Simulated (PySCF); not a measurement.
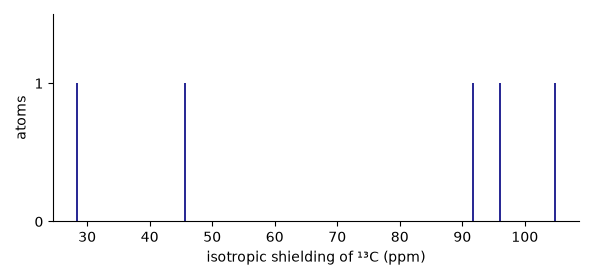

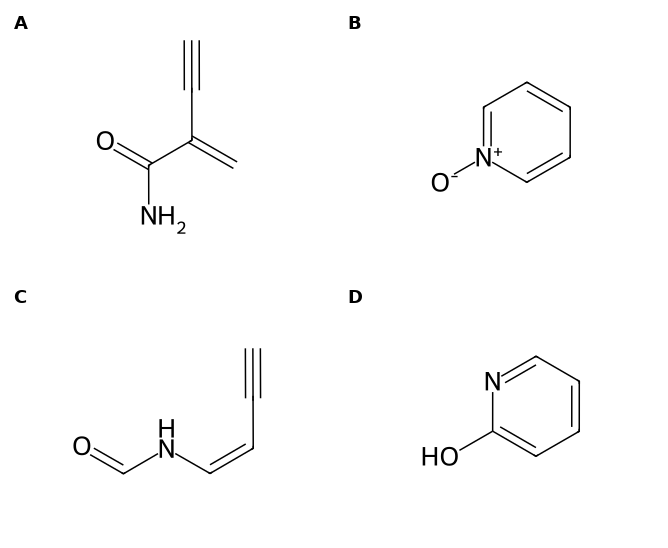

The sticks are computed shieldings of one of the molecules, for one fixed geometry (GFN2-xTB) with near-equal lines merged to their mean. Low shielding means a high chemical shift. Method: GIAO PBE0/pcSseg-1 NMR shielding, non-relativistic, gas phase (PySCF 2.14.0).

Match the spectrum to a structure.

Answer. C, `C#C/C=C\NC=O`. Its 5 C atoms give lines at 28.4, 45.6, 91.7, 96.0, 104.8 ppm.

Time and hardware: 4 timed runs behind this (PBE0/pcSseg-1 NMR shielding; inputs of 12 atoms) took 13 to 15 s of wall time each, on one thread (processor not recorded).
